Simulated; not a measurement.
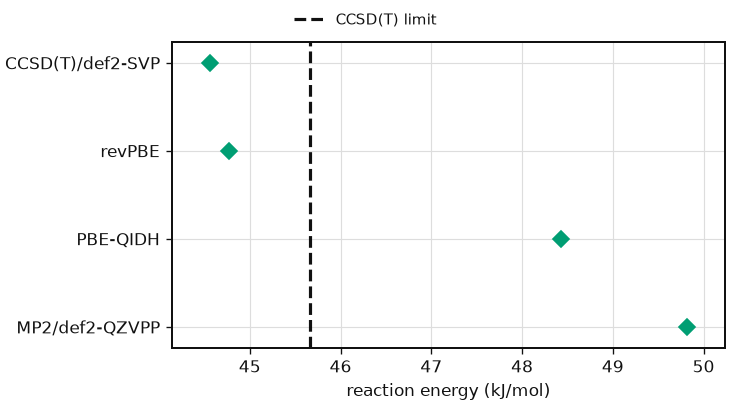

Electronic reaction energy of SnGeH₄ClF ([F][SnH]([Cl])[GeH3]) + C₂H₈OSSi (CO[SiH2]SC) → CH₄ClFSSn (C[S][SnH]([F])[Cl]) + CH₈GeOSi (CO[SiH2][GeH3]) (SMILES in brackets) at several levels (functionals in def2-TZVPP unless a basis is named), isolated molecules at PBE0-D4 triple-zeta geometries, minima by their frequencies, no zero-point or thermal terms. The line is frozen-core CCSD(T) at the basis limit (MP2 extrapolated from triple and quadruple zeta, plus CCSD(T) less MP2 in a smaller set). PBE-QIDH holds a correlation term that converges slowly with the basis, so part of the distance to the limit is basis error. No dispersion term is added to PBE-QIDH. The distance of CCSD(T)/def2-SVP and MP2/def2-QZVPP to the limit includes basis error. Core potentials past Kr.

### What range do the values span, the line included?

From 44.6 kJ/mol (CCSD(T)/def2-SVP) to 49.8 kJ/mol (MP2/def2-QZVPP).

### Give the values.

| level | kJ/mol | less CCSD(T) limit |
| --- | --- | --- |
| CCSD(T)/def2-SVP | 44.6 | −1.1 |
| revPBE | 44.8 | −0.9 |
| PBE-QIDH | 48.4 | 2.8 |
| MP2/def2-QZVPP | 49.8 | 4.2 |
| CCSD(T) limit | 45.7 | 0.0 |

Note: no scalar relativity up to krypton; outer-core shells are correlated without core-valence functions, which makes the correlated values less sure; spin-orbit coupling is left out, and with Sn it can shift these values; one conformer of each flexible molecule.
